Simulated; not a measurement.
# Be3Cd: a trial structure relaxed

The task: take a trial cell of Be3Cd to zero force and stress.

Method: DFT PBE, scalar-relativistic, plane waves, PAW.

## 1. Starting point

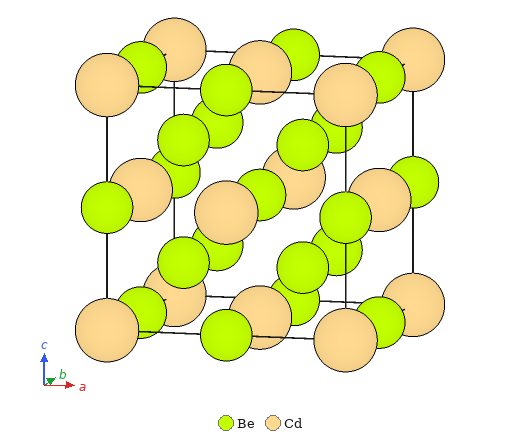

The starting structure, seen slightly off an axis (beryllium green, cadmium orange). Atoms on the faces are drawn again on the opposite ones. The cell drawn here is the conventional one.

Structure file:

```cif
data_structure
_symmetry_space_group_name_H-M 'P 1'
_symmetry_Int_Tables_number 1
_cell_length_a 4.2542
_cell_length_b 4.2542
_cell_length_c 4.2542
_cell_angle_alpha 60.000
_cell_angle_beta 60.000
_cell_angle_gamma 60.000
_cell_volume 54.44
loop_
_atom_site_label
_atom_site_type_symbol
_atom_site_fract_x
_atom_site_fract_y
_atom_site_fract_z
_atom_site_occupancy
Be1 Be 0.25000 0.25000 0.25000 1
Be2 Be 0.75000 0.75000 0.75000 1
Be3 Be 0.50000 0.50000 0.50000 1
Cd1 Cd 0.00000 0.00000 0.00000 1
```

Recipe of the guess: random cell by space group and Wyckoff sites (Fm-3m, No. 225). Lengths come from tabulated atomic sizes and are only a guess.

## 2. The guess as it stands, on a coarse mesh

Input file input.yaml:

```yaml
crystal:
  lattice:
    - [0.0, 3.00814995, 3.00814995]
    - [3.00814995, 0.0, 3.00814995]
    - [3.00814995, 3.00814995, 0.0]
  atoms:
    - { symbol: Be, position: [0.25, 0.25, 0.25] }
    - { symbol: Be, position: [0.75, 0.75, 0.75] }
    - { symbol: Be, position: [0.5, 0.5, 0.5] }
    - { symbol: Cd, position: [0.0, 0.0, 0.0] }
basis:
  ecutwfc: 420
kpoints:
  mp_grid: { grid: [6, 6, 6] }
hamiltonian:
  xc: pbe
scf:
  occupations: { method: gaussian, width: 0.1 }
  lower_state_search: "off"
output:
  forces: true
  stress: true
  eigenvalues: true
```

Command:

```sh
$ dft run input.yaml --threads 1 --pin off --max-ram 2048MiB --backend cpu --events-out ev --progress --plain --runs-dir out
```

Output (excerpt; [...] marks lines left out):

```text
Warning: RAYON_NUM_THREADS=1 ignored (pool sized by the plan → 1); use --threads N
[...]
Pseudopotentials: kind: paw
Pseudopotential: Be, paw, valence charge 2, recommended cutoff 420 eV (normal), Be.paw
Pseudopotential: Cd, paw, valence charge 20, recommended cutoff 420 eV (normal), Cd.paw
Functional definition: PBE
[...]
Crystal: 4 atoms, lattice volume = 54.441 Å³
Basis set: ecut = 420 eV, 1067 PW (Γ), exchange–correlation on 60×60×60 points (8 copies of the dense FFT grid, shifted against one another)
Bands: 17, of which v1, the nominal top of the filled ones, is band 13 counted from 1 (12 counted from 0)
Symmetry: 48 space group operations
Space group: Fm-3m (ITA 225), of the structure as read, at distance tolerance 3.8e-5 Å
k-points: 16 of 216
[...]
SCF iter   1: F=—  HF=-8530.257133 eV  |F-HF|=—  |Δ(HF+E_count)|=         —  Δρ=1.24e-3  dr2=1.29e-3  ethr=1.77e-3  ⟨swp⟩=5.4  Hψ=1242  notcnv=0
[...]
SCF iter   6: F=-8530.257059 eV  HF=-8530.257059 eV  |F-HF|=3.31e-10  |Δ(HF+E_count)|=   5.40e-8  Δρ=1.17e-6  dr2=3.89e-10  ethr=9.98e-11  ⟨swp⟩=1.4  Hψ=862  notcnv=0
[...]
SCF converged after 6 iterations
Free energy (F): -8530.257059 eV
[...]
E sigma→0 (E₀):  -8530.253788 eV
Entropy (-TS):   -0.006541 eV (-1.635 meV/atom)
Fermi energy:    9.665966 eV
[...]
--- Forces (eV/Å), atoms counted from 1 ---
  atom   1  Be     0.00000000    -0.00000000    -0.00000000
  atom   2  Be    -0.00000000    -0.00000000     0.00000000
  atom   3  Be     0.00000000    -0.00000000    -0.00000000
  atom   4  Cd    -0.00000000     0.00000000    -0.00000000
[...]
--- Stress (GPa, compression-positive) ---
      -10.559770       0.000000       0.000000
       -0.000000     -10.559770       0.000000
        0.000000       0.000000     -10.559770
  P = ⅓ Tr σ = -10.5598 GPa (-105.598 kbar)
--- Band table (eV; the first three rows and the last of 16) ---
  k-point 0: bands = ["-93.9341", "-54.9714", "-54.9714", "-54.9714", "-0.2767", "-0.0749", "-0.0749", "-0.0749", "0.2099", "0.2099", "10.5773", "10.5773", "10.5773", "10.9556", "10.9556", "10.9556", "12.6733"]
[...]
```

Run time: 1.6 s. Hardware: 1 thread of Arm Neoverse V1, shared host; peak memory 0.29 GiB.

The probe gives pressure -10.6 GPa, largest force 0.00 eV/Å, gap on this mesh none (metal). A guess like this is first relaxed loosely on the coarse mesh.

## 3. A loose first relaxation

input.yaml, as its differences from that of step 2:

```diff
@@ -23 +23,6 @@
   eigenvalues: true
+relax:
+  adjacent_minimum: "off"
+  f_tol: 0.04
+  max_steps: 70
+  cell: { stress_tol: 0.4 }
```

Command:

```sh
$ dft run input.yaml --threads 1 --pin off --max-ram 2048MiB --backend cpu --events-out ev --progress --plain --runs-dir out
```

Output:

```text
Warning: RAYON_NUM_THREADS=1 ignored (pool sized by the plan → 1); use --threads N
Engine: dft, aarch64-unknown-linux-gnu
[... 4 set-up lines as earlier in the session ...]
  parameter kappa = 0.804
  parameter beta = 0.06672455060314922
  exchange = pbe_x(kappa = kappa, mu = beta*pi^2/3)
  correlation = pbe_c(beta = beta)
Crystal: 4 atoms, lattice volume = 54.441 Å³
Basis set: ecut = 420 eV, 1067 PW (Γ), exchange–correlation on 60×60×60 points (8 copies of the dense FFT grid, shifted against one another)
Bands: 17, of which v1, the nominal top of the filled ones, is band 13 counted from 1 (12 counted from 0)
[... 2 set-up lines as earlier in the session ...]
k-points: 16 of 216
Non-local potential: Be, projectors of the file, l = 0: 2, l = 1: 2, l = 2: 1
Non-local potential: Cd, projectors of the file, l = 0: 3, l = 1: 2, l = 2: 2, l = 3: 1
PAW form: soft (Blöchl's): semilocal exchange-correlation on the pseudo side does not see the compensation charge
PAW one-centre angular grid: Be, 110 points (default); XC on 64 Gauss nodes
PAW one-centre angular grid: Cd, 590 points (default); XC on 64 Gauss nodes
Initial density: superposition of atomic densities (neutral atoms: chi_scale 0, normalization atom), corrected by the library's trained network
Initial wavefunctions: pseudopotential atomic-orbital guess
Functional: x = pbe(κ = 0.804, μ = 0.2195149727645171), c = pbe(β = 0.06672455060314922)
SCF iter   1: F=—  HF=-8530.257133 eV  |F-HF|=—  |Δ(HF+E_count)|=         —  Δρ=1.24e-3  dr2=1.29e-3  ethr=1.77e-3  ⟨swp⟩=5.4  Hψ=1244  notcnv=0
preconditioner: auto → Kerker (q_TF=auto, 2.412 Å⁻¹)  [metal: Δε(μ)=0.093 eV  Ē_g=9.731 eV  σ=0.100 eV  W_gap=0.49  n_scr=14 (ndim 8)  ℏωp=21.4 eV  f_vac=0.000  D(μ)=1.37/eV (n_scr^D=14)]
SCF iter   2: F=—  HF=-8530.257096 eV  |F-HF|=—  |Δ(HF+E_count)|=   3.72e-5  Δρ=6.76e-4  dr2=4.01e-4  ethr=4.97e-6  ⟨swp⟩=1.7  Hψ=430  notcnv=0
preconditioner: auto → none  [insulator: Δε(μ)=0.099 eV  Ē_g=9.728 eV  σ=0.100 eV  W_gap=0.51  n_scr=14 (ndim 8)  ℏωp=21.4 eV  f_vac=0.000  D(μ)=1.34/eV (n_scr^D=14)  ε∞_Penn≈5.8]
SCF iter   3: F=—  HF=-8530.257074 eV  |F-HF|=—  |Δ(HF+E_count)|=   2.24e-5  Δρ=3.96e-4  dr2=7.67e-5  ethr=1.54e-6  ⟨swp⟩=2.2  Hψ=363  notcnv=0
SCF iter   4: F=—  HF=-8530.257060 eV  |F-HF|=—  |Δ(HF+E_count)|=   1.42e-5  Δρ=5.37e-5  dr2=1.78e-6  ethr=2.95e-7  ⟨swp⟩=2.2  Hψ=463  notcnv=0
iter 5 did not close the SCF: its close was put off for the readings that it lacked (scf_convergence_deferred on its scf_iter line)
SCF iter   5: F=-8530.257059 eV  HF=-8530.257059 eV  |F-HF|=5.65e-8  |Δ(HF+E_count)|=   1.04e-6  Δρ=8.36e-6  dr2=2.59e-8  ethr=6.86e-9  ⟨swp⟩=2.1  Hψ=445  notcnv=0
SCF iter   6: F=-8530.257059 eV  HF=-8530.257059 eV  |F-HF|=3.22e-10  |Δ(HF+E_count)|=   5.34e-8  Δρ=1.16e-6  dr2=3.88e-10  ethr=9.98e-11  ⟨swp⟩=1.4  Hψ=858  notcnv=0
SCF 1 converged in 6 iterations: F = -8530.257059 eV  dr2 = 3.88e-10
relax step   1: F+E_penalty+E_count = -8530.25705860 eV  Δ(F+E_penalty+E_count) = +0.000e0 eV  max|allowed force component| = 4.048e-18 eV/Å  Δτ_max = 0.0000 Å  P = -10.560 GPa  Ω = 54.441 Å³  (6 SCF iters, dr2 threshold 1.00e-7 eV, accepted)
Crystal: 4 atoms, lattice volume = 46.861 Å³
Basis set: ecut = 420 eV, 941 PW (Γ), exchange–correlation on 60×60×60 points (8 copies of the dense FFT grid, shifted against one another)
Initial density: handed on by an earlier stage of this run
Initial wavefunctions: those handed on with the density
iter 1 solved again at ethr=7.74e-4 eV; its pass at ethr=3.10e-3 eV (dr2=2.01e-1 eV) is discarded
SCF iter   1: F=—  HF=-8530.639470 eV  |F-HF|=—  |Δ(HF+E_count)|=         —  Δρ=1.60e-2  dr2=2.04e-1  ethr=7.74e-4  ⟨swp⟩=1.0  Hψ=1642  notcnv=0
preconditioner: auto → none  [insulator: Δε(μ)=0.123 eV  Ē_g=10.234 eV  σ=0.100 eV  W_gap=0.53  n_scr=14 (ndim 8)  ℏωp=23.0 eV  f_vac=0.000  D(μ)=1.35/eV (n_scr^D=14)  ε∞_Penn≈6.1]
SCF iter   2: F=—  HF=-8530.583130 eV  |F-HF|=—  |Δ(HF+E_count)|=   5.63e-2  Δρ=1.08e-2  dr2=4.13e-2  ethr=7.74e-4  ⟨swp⟩=2.1  Hψ=482  notcnv=0
SCF iter   3: F=—  HF=-8530.568884 eV  |F-HF|=—  |Δ(HF+E_count)|=   1.42e-2  Δρ=1.70e-3  dr2=9.33e-4  ethr=1.59e-4  ⟨swp⟩=2.0  Hψ=542  notcnv=0
SCF iter   4: F=—  HF=-8530.568176 eV  |F-HF|=—  |Δ(HF+E_count)|=   7.08e-4  Δρ=2.12e-4  dr2=1.05e-5  ethr=3.59e-6  ⟨swp⟩=2.4  Hψ=483  notcnv=0
SCF iter   5: F=—  HF=-8530.568171 eV  |F-HF|=—  |Δ(HF+E_count)|=   4.91e-6  Δρ=6.23e-5  dr2=1.02e-6  ethr=1.54e-9  ⟨swp⟩=6.6  Hψ=1314  notcnv=0
SCF iter   6: F=-8530.568171 eV  HF=-8530.568171 eV  |F-HF|=2.85e-8  |Δ(HF+E_count)|=   4.21e-7  Δρ=9.38e-6  dr2=3.64e-8  ethr=1.54e-9  ⟨swp⟩=5.0  Hψ=1096  notcnv=0
SCF 2 converged in 6 iterations: F = -8530.568171 eV  dr2 = 3.64e-8
relax step   2: F+E_penalty+E_count = -8530.56817090 eV  Δ(F+E_penalty+E_count) = -3.111e-1 eV  max|allowed force component| = 1.735e-17 eV/Å  Δτ_max = 0.0000 Å  P = -1.361 GPa  Ω = 46.861 Å³  energy of the carried Pulay correction = +2.187e-3 eV  (6 SCF iters, dr2 threshold 4.00e-7 eV, accepted)
Crystal: 4 atoms, lattice volume = 45.916 Å³
Basis set: ecut = 420 eV, 893 PW (Γ), exchange–correlation on 60×60×60 points (8 copies of the dense FFT grid, shifted against one another)
iter 1 solved again at ethr=1.90e-5 eV; its pass at ethr=3.10e-3 eV (dr2=4.94e-3 eV) is discarded
SCF iter   1: F=—  HF=-8530.572838 eV  |F-HF|=—  |Δ(HF+E_count)|=         —  Δρ=2.44e-3  dr2=4.78e-3  ethr=1.90e-5  ⟨swp⟩=1.0  Hψ=1537  notcnv=0
preconditioner: auto → none  [insulator: Δε(μ)=0.136 eV  Ē_g=10.667 eV  σ=0.100 eV  W_gap=0.56  n_scr=14 (ndim 8)  ℏωp=23.2 eV  f_vac=0.000  D(μ)=1.25/eV (n_scr^D=14)  ε∞_Penn≈5.8]
SCF iter   2: F=—  HF=-8530.571456 eV  |F-HF|=—  |Δ(HF+E_count)|=   1.38e-3  Δρ=1.65e-3  dr2=9.11e-4  ethr=1.84e-5  ⟨swp⟩=2.0  Hψ=416  notcnv=0
SCF iter   3: F=—  HF=-8530.571143 eV  |F-HF|=—  |Δ(HF+E_count)|=   3.13e-4  Δρ=2.68e-4  dr2=2.65e-5  ethr=3.50e-6  ⟨swp⟩=2.6  Hψ=487  notcnv=0
SCF iter   4: F=—  HF=-8530.571130 eV  |F-HF|=—  |Δ(HF+E_count)|=   1.30e-5  Δρ=3.37e-5  dr2=1.71e-7  ethr=1.54e-9  ⟨swp⟩=3.9  Hψ=1399  notcnv=0
SCF iter   5: F=-8530.571130 eV  HF=-8530.571130 eV  |F-HF|=1.06e-8  |Δ(HF+E_count)|=   1.62e-7  Δρ=1.06e-5  dr2=2.07e-8  ethr=6.57e-10  ⟨swp⟩=2.0  Hψ=1009  notcnv=0
SCF 3 converged in 5 iterations: F = -8530.571130 eV  dr2 = 2.07e-8
relax step   3: F+E_penalty+E_count = -8530.57112979 eV  Δ(F+E_penalty+E_count) = -2.959e-3 eV  max|allowed force component| = 2.082e-17 eV/Å  Δτ_max = 0.0000 Å  P = +0.500 GPa  Ω = 45.916 Å³  energy of the carried Pulay correction = +2.483e-3 eV  (5 SCF iters, dr2 threshold 4.00e-7 eV, accepted)
Crystal: 4 atoms, lattice volume = 46.167 Å³
iter 1 solved again at ethr=1.19e-6 eV; its pass at ethr=3.10e-3 eV (dr2=3.09e-4 eV) is discarded
SCF iter   1: F=—  HF=-8530.571545 eV  |F-HF|=—  |Δ(HF+E_count)|=         —  Δρ=6.58e-4  dr2=3.52e-4  ethr=1.19e-6  ⟨swp⟩=2.1  Hψ=1533  notcnv=0
preconditioner: auto → none  [insulator: Δε(μ)=0.146 eV  Ē_g=10.704 eV  σ=0.100 eV  W_gap=0.64  n_scr=14 (ndim 8)  ℏωp=23.2 eV  f_vac=0.000  D(μ)=1.41/eV (n_scr^D=14)  ε∞_Penn≈5.7]
SCF iter   2: F=—  HF=-8530.571449 eV  |F-HF|=—  |Δ(HF+E_count)|=   9.58e-5  Δρ=4.44e-4  dr2=6.67e-5  ethr=1.19e-6  ⟨swp⟩=2.0  Hψ=417  notcnv=0
SCF iter   3: F=—  HF=-8530.571427 eV  |F-HF|=—  |Δ(HF+E_count)|=   2.25e-5  Δρ=7.02e-5  dr2=1.94e-6  ethr=2.56e-7  ⟨swp⟩=2.6  Hψ=501  notcnv=0
SCF iter   4: F=-8530.571426 eV  HF=-8530.571426 eV  |F-HF|=1.51e-8  |Δ(HF+E_count)|=   1.29e-6  Δρ=8.43e-6  dr2=1.11e-8  ethr=1.54e-9  ⟨swp⟩=5.1  Hψ=1215  notcnv=0
SCF 4 converged in 4 iterations: F = -8530.571426 eV  dr2 = 1.11e-8
relax step   4: F+E_penalty+E_count = -8530.57142563 eV  Δ(F+E_penalty+E_count) = -2.958e-4 eV  max|allowed force component| = 1.503e-17 eV/Å  Δτ_max = 0.0000 Å  P = -0.017 GPa  Ω = 46.167 Å³  energy of the carried Pulay correction = +2.404e-3 eV  (4 SCF iters, dr2 threshold 4.00e-7 eV, accepted)
Basis set: ecut = 420 eV, 893 PW (Γ), exchange–correlation on 54×54×54 points (8 copies of the dense FFT grid, shifted against one another)
Initial wavefunctions: pseudopotential atomic-orbital guess (no wavefunctions were taken with the density)
iter 1 solved again at ethr=3.09e-8 eV; its pass at ethr=3.10e-3 eV (dr2=8.04e-6 eV) is discarded
SCF iter   1: F=—  HF=-8530.569394 eV  |F-HF|=—  |Δ(HF+E_count)|=         —  Δρ=3.11e-4  dr2=6.95e-6  ethr=3.09e-8  ⟨swp⟩=3.0  Hψ=1978  notcnv=0
preconditioner: auto → none  [insulator: Δε(μ)=0.143 eV  Ē_g=10.689 eV  σ=0.100 eV  W_gap=0.62  n_scr=14 (ndim 8)  ℏωp=23.2 eV  f_vac=0.000  D(μ)=1.40/eV (n_scr^D=14)  ε∞_Penn≈5.7]
SCF iter   2: F=—  HF=-8530.569382 eV  |F-HF|=—  |Δ(HF+E_count)|=   1.20e-5  Δρ=1.43e-4  dr2=2.17e-6  ethr=2.67e-8  ⟨swp⟩=2.0  Hψ=406  notcnv=0
SCF iter   3: F=—  HF=-8530.569382 eV  |F-HF|=—  |Δ(HF+E_count)|=   3.40e-8  Δρ=6.10e-5  dr2=1.06e-6  ethr=8.36e-9  ⟨swp⟩=2.0  Hψ=413  notcnv=0
SCF iter   4: F=—  HF=-8530.569381 eV  |F-HF|=—  |Δ(HF+E_count)|=   1.95e-7  Δρ=1.00e-5  dr2=1.07e-8  ethr=4.09e-9  ⟨swp⟩=2.3  Hψ=475  notcnv=0
SCF iter   5: F=-8530.569382 eV  HF=-8530.569382 eV  |F-HF|=1.04e-9  |Δ(HF+E_count)|=   1.57e-8  Δρ=2.36e-6  dr2=6.45e-10  ethr=9.85e-12  ⟨swp⟩=4.0  Hψ=839  notcnv=0
SCF 5 converged in 5 iterations: F = -8530.569382 eV  dr2 = 6.45e-10
relax step   5: F+E_penalty+E_count = -8530.56938150 eV  Δ(F+E_penalty+E_count) = +2.044e-3 eV  max|allowed force component| = 1.735e-17 eV/Å  Δτ_max = 0.0000 Å  P = -0.040 GPa  Ω = 46.167 Å³  stress off target by 4.00e-2 GPa  SCF on the basis re-selected at this cell (its energy is not comparable with the rows above)  (5 SCF iters)
basis re-selected at this cell: Δ(F+E_penalty+E_count) = +2.044e-3 eV, ΔP = -0.023 GPa vs the last step (what re-selecting the basis moved, of the pressure what is left beyond the Pulay correction that the steps carried, after the strain that the cell walked since its last selection, with what the two solves' SCF thresholds leave and, on support functions, any second-order correction that the steps lacked; it is no measure of the basis error at this ecutwfc). The dense FFT grid was sized anew with the basis: this SCF ran on 27×27×27 points, the steps before it on 30×30×30, so part of this shift can come from that change (see relax.cell in the input reference). This SCF's stress stands 4.00e-2 GPa from its target on what of the cell is left free (relax.cell.stress_tol is 4.00e-1 GPa) and its largest allowed force component is 1.73e-17 eV/Å (relax.f_tol is 4.00e-2 eV/Å): within both
SCF converged after 5 iterations
Free energy (F): -8530.569382 eV
Harris-Foulkes:  -8530.569382 eV  (|F-HF|=1.04e-9)
Internal energy: -8530.562380 eV  (E = F + TS)
E sigma→0 (E₀):  -8530.565881 eV
Entropy (-TS):   -0.007002 eV (-1.750 meV/atom)
Fermi energy:    12.048444 eV
--- Per-component energies (eV) ---
  E_band       = -430.039855
  E_kinetic    = 562.300373
  E_local      = -3694.473938  (includes V_loc(G=0)·N_el)
  E_nonlocal   = 42.221219
  E_hartree    = 1740.303387
  E_xc         = -235.701231
  E_vxc        = -283.862962  (∫ρ·V_xc dr)
  E_paw        = -4257.254115  (= ΣΔE_a)
  E_vpaw       = -536.830903  (= ΣTr[D̂ρ^β])
  E_aug_tail   = 0.000010  (compensation charges beyond the density's cutoff)
  E_ewald      = -2687.958084
  E_smearing   = -0.007002  (= −TS)
  E_closure    = -0.000000  (closes the sum)
  Σ components = -8530.569382   (vs F -8530.569382, Δ=0.00e0)
--- Forces (eV/Å), atoms counted from 1 ---
  atom   1  Be    -0.00000000    -0.00000000     0.00000000
  atom   2  Be     0.00000000     0.00000000     0.00000000
  atom   3  Be     0.00000000    -0.00000000    -0.00000000
  atom   4  Cd     0.00000000    -0.00000000    -0.00000000
  max |Σ_I F_I| component: 1.27e-17 eV/Å
--- Stress (GPa, compression-positive) ---
       -0.039952       0.000000       0.000000
        0.000000      -0.039952      -0.000000
        0.000000      -0.000000      -0.039952
  P = ⅓ Tr σ = -0.0400 GPa (-0.400 kbar)
--- Band table (eV; the first three rows and the last of 16) ---
  k-point 0: bands = ["-92.2112", "-53.2473", "-53.2473", "-53.2473", "0.8214", "1.4878", "1.4878", "1.4878", "1.8969", "1.8969", "12.7014", "12.7014", "12.7014", "13.3538", "13.3538", "13.3538", "15.5727"]
  k-point 1: bands = ["-92.2112", "-53.2475", "-53.2473", "-53.2473", "1.1387", "1.5162", "1.5303", "1.5303", "1.8797", "1.8797", "9.8399", "11.9304", "11.9304", "13.8546", "13.8546", "14.2269", "15.6302"]
  k-point 2: bands = ["-92.2112", "-53.2479", "-53.2474", "-53.2474", "1.3243", "1.5707", "1.5707", "1.8970", "1.8970", "2.3928", "6.7494", "11.5121", "11.5121", "12.7360", "12.7360", "14.2671", "15.7085"]
  k-point 15: bands = ["-92.2112", "-53.2480", "-53.2478", "-53.2477", "1.4689", "1.4851", "1.7106", "1.8776", "1.9091", "5.5653", "5.7711", "7.0017", "7.0385", "13.6600", "13.6672", "16.5134", "17.5280"]
--- Relaxed structure (4 steps of the walk, 4 accepted, 1 SCFs on fresh bases) ---
  F+E_penalty+E_count = -8530.56938150 eV   max|allowed force component| = 1.735e-17 eV/Å   (the final SCF, on the basis selected at the relaxed cell)
  cell:  # Å, volume = 46.1666 Å³
    - [-1.1337202773192687e-33, 2.847296262838982, 2.847296262838982]
    - [2.847296262838982, -1.9235029424180852e-33, 2.847296262838982]
    - [2.847296262838982, 2.847296262838982, -7.643058049343385e-35]
  atoms:
    - { symbol: Be, position: [0.25, 0.25, 0.25] }
    - { symbol: Be, position: [0.7500000000000001, 0.7500000000000001, 0.7500000000000001] }
    - { symbol: Be, position: [0.5, 0.5, 0.5] }
    - { symbol: Cd, position: [-2.43880514998859e-33, 2.081412241432268e-33, 1.61329078383902e-33] }
```

Wall time 6 s (1 thread of Arm Neoverse V1, shared host); peak memory 0.3 GiB.

Relaxation path:

```csv
step,E - E(step 1) (eV/cell),largest force component (eV/Å),pressure (GPa),volume (Å³)
1,0.0000,0.0000,-10.56,54.44
2,-0.3111,0.0000,-1.36,46.86
3,-0.3141,0.0000,0.50,45.92
4,-0.3144,0.0000,-0.02,46.17
5,-0.3123,0.0000,-0.04,46.17
```

Step 1 is the start. Step 5 repeats the geometry before it on a plane-wave basis chosen anew for that cell, so its energy need not be comparable with the rows above.

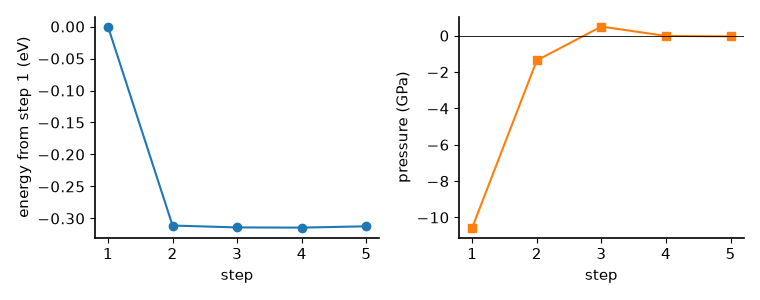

Energy and pressure along the relaxation.

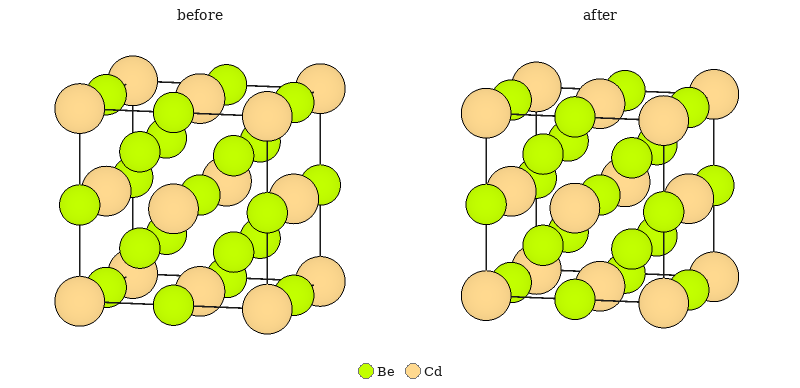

The structure before (left) and after (right) the relaxation, drawn at the same scale.

Lengths and angles in the start's conventional setting:

|  | before | after | change |
| --- | --- | --- | --- |
| a (Å) | 6.016 | 5.695 | -5.3 % |
| b (Å) | 6.016 | 5.695 | -5.3 % |
| c (Å) | 6.016 | 5.695 | -5.3 % |
| volume (Å³/atom) | 13.61 | 11.54 | -15.2 % |
| shortest distance (Å) | 2.605 | 2.466 | -5.3 % |
| space group (0.01 Å) | Fm-3m | Fm-3m | same |

The run keeps the 48 symmetry operations of the start, so it could not have lowered the symmetry.

[end of part 1 of 2]
